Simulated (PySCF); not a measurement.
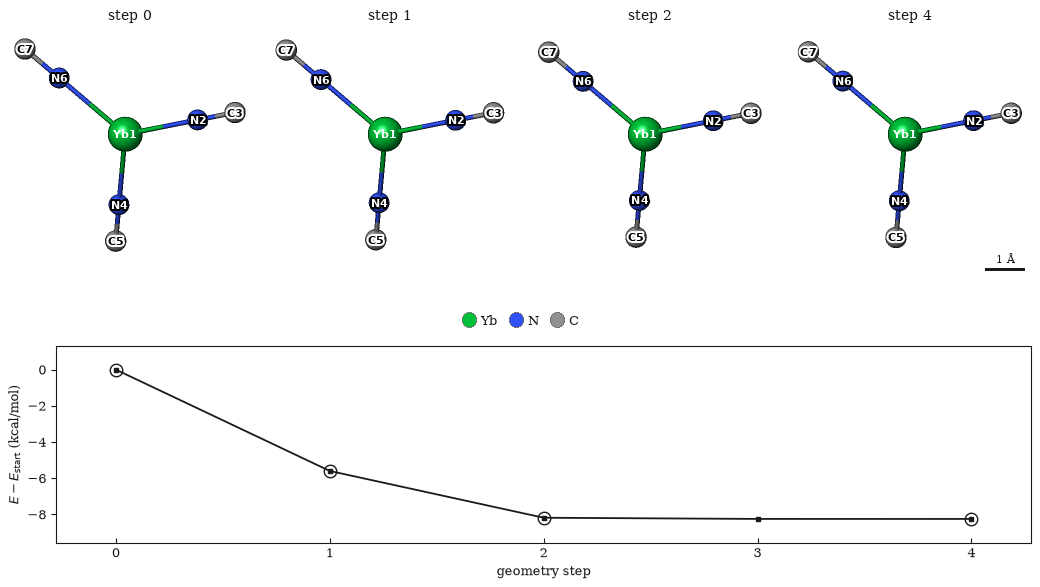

Frames of a relaxation of YbC$_{3}$N$_{3}$, marked on the history of the run. The picture is a ball-and-stick view, seen from a free direction.

The calculation used RKS B3LYP, Yb lcecp-1-SVP with ECP59, N def2-SVP, C def2-SVP; non-relativistic Hamiltonian with scalar-relativistic core potentials; density fitting (PySCF). Set-up: symmetry kept (D3h).

What happens along the run?

The largest moves after the best rigid fit, 0.13 Å, are those of N2, N4 and N6. By element the largest moves are N 0.13 Å, C 0.12 Å. Yb stays in place. Some distances before and after: Yb1–N2 2.285 → 2.159 Å, N2–C3 1.180 → 1.188 Å. Over 4 geometry steps the energy falls by 8.25 kcal/mol. Largest force component: 2.5 eV/Å at the start, 0.00089 eV/Å at the end. From step 0 to 1: N atoms move most (0.06 Å), energy −5.60 kcal/mol. From step 1 to 2: C atoms move most (0.09 Å), energy −2.58 kcal/mol. From step 2 to 4: energy −0.07 kcal/mol.

```json
{"step": "0", "E − E(0), kcal/mol": "0.00", "largest force component, eV/Å": "2.5289"}
{"step": "1", "E − E(0), kcal/mol": "-5.60", "largest force component, eV/Å": "1.2889"}
{"step": "2", "E − E(0), kcal/mol": "-8.18", "largest force component, eV/Å": "0.1135"}
{"step": "3", "E − E(0), kcal/mol": "-8.25", "largest force component, eV/Å": "0.0257"}
{"step": "4", "E − E(0), kcal/mol": "-8.25", "largest force component, eV/Å": "0.0009"}
```

Cost: the PySCF run behind this (7 atoms in its input) took 37 s of wall time on 2 threads of AMD EPYC 7R43 (Zen 3). The host was shared, so the time is rough.
